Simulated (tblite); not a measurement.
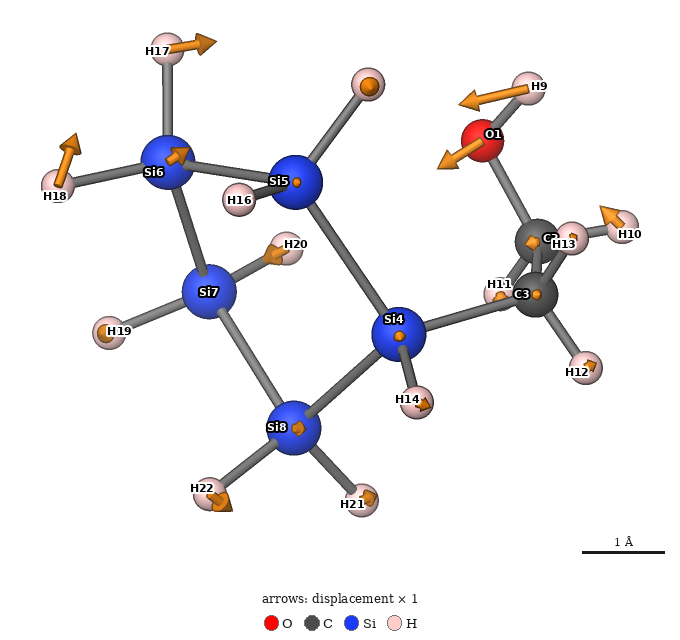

This is a relaxation of C$_{2}$H$_{14}$OSi$_{5}$. The starting structure is drawn; orange arrows show the displacements, at their true length. The two geometries are superimposed by the best rigid fit.

Style: ball-and-stick. Shown from a free direction.

Theory: GFN2-xTB geometry optimisation, gas phase (tblite 0.8.0). 

### What happened in the run?

The energy falls by 9.08 kcal/mol in 113 geometry steps. An H atom moves most after the best rigid fit: 0.89 Å. Largest moves by element: H 0.89 Å, O 0.67 Å, Si 0.36 Å, C 0.20 Å. Some distances before and after: C–Si 1.868 → 1.922 Å, Si–Si 2.298 → 2.341 Å, H–Si 1.500 → 1.476 Å, C–C 1.540 → 1.518 Å. Bond angles that change, for instance: C–C–Si 117.0° → 109.2°, H–Si–H 109.6° → 103.1°, Si–Si–H 110.3° → 116.7°. Among other motions, torsion angles change about Si–Si by about 20°. The run took 6 s on 1 thread of Intel(R) Xeon(R) Processor @ 2.50GHz (shared host).
